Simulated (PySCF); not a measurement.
## Electronic structure of C4H4N2 in real space

```yaml
atoms:
  - { symbol: N, position_ang: [-2.3812, 1.4173, 0.0052] }
  - { symbol: C, position_ang: [-1.6598, 0.5416, 0.1421] }
  - { symbol: C, position_ang: [-0.7193, -0.5406, 0.2992] }
  - { symbol: C, position_ang: [0.5316, -0.2683, -0.5198] }
  - { symbol: C, position_ang: [1.6244, 0.5223, 0.0185] }
  - { symbol: N, position_ang: [1.8525, -0.7093, 0.0275] }
  - { symbol: H, position_ang: [-0.4629, -0.6339, 1.3588] }
  - { symbol: H, position_ang: [-1.1909, -1.4719, -0.0275] }
  - { symbol: H, position_ang: [0.4019, -0.3316, -1.5952] }
  - { symbol: H, position_ang: [2.0127, 1.4792, 0.2686] }
```

Geometry: GFN2-xTB.

All numbers below come from PBE0/def2-SVPD, SCF density, gas phase (PySCF 2.14.0).

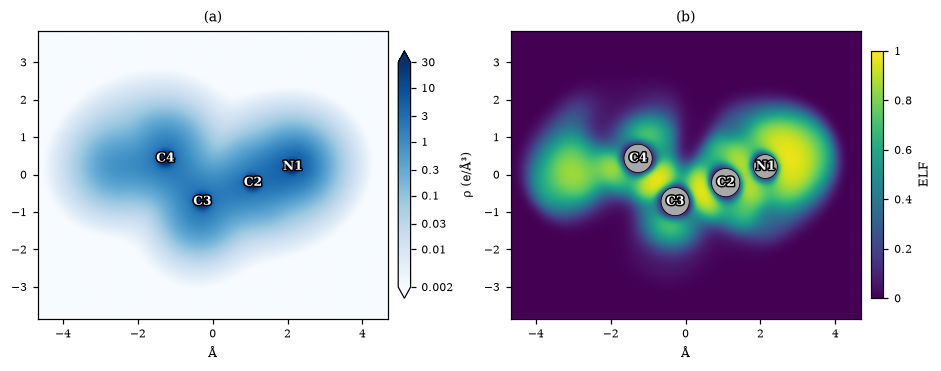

Figure 1. (a) total electron density; (b) ELF on the plane of atoms C2, C3 and C4. Grey discs cover the atomic cores in the ELF map.

**Read the bonding off the picture.**

- The section cuts through N and C sites.
- C–N (1.14 Å): the density is about 3.6 e/Å³ at the midpoint; the ELF peaks at about 0.85 between the atoms (a multiple bond).
- C–C (1.44 Å): ρ is about 1.8 e/Å³ halfway; the ELF peaks at about 0.95 between the atoms; a covalent bond.
- C–C (1.52 Å): ρ at the midpoint is about 1.7 e/Å³; the ELF peaks at about 0.95 between the atoms; localised, covalent bonding.
- The ELF also peaks beside N6 and N1, away from the bonds: lone-pair regions.

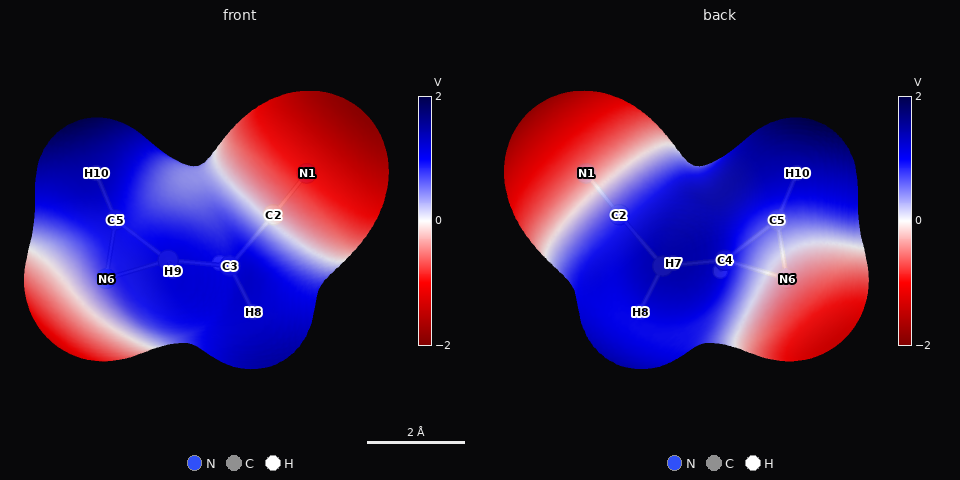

Figure 2. The electrostatic potential painted on the density surface at 0.002 e/bohr³, seen from the front and from behind; red is negative and blue positive.

**Which sites attract a positive test charge, and which a negative one?**

A positive charge is drawn to the negative regions and a negative charge to the positive ones. The most negative region (about −1.8 V) lies over N1, the most positive (about +2.0 V) over H10. N1 is a likely acceptor of a hydrogen bond.

Cost: the TDDFT PBE0/def2-SVPD run behind this (10 atoms in its input) took 21 s (wall time) on one thread of Arm Neoverse V1, with a peak memory of 0.65 GiB. The host was shared with other jobs, which can slow a run.
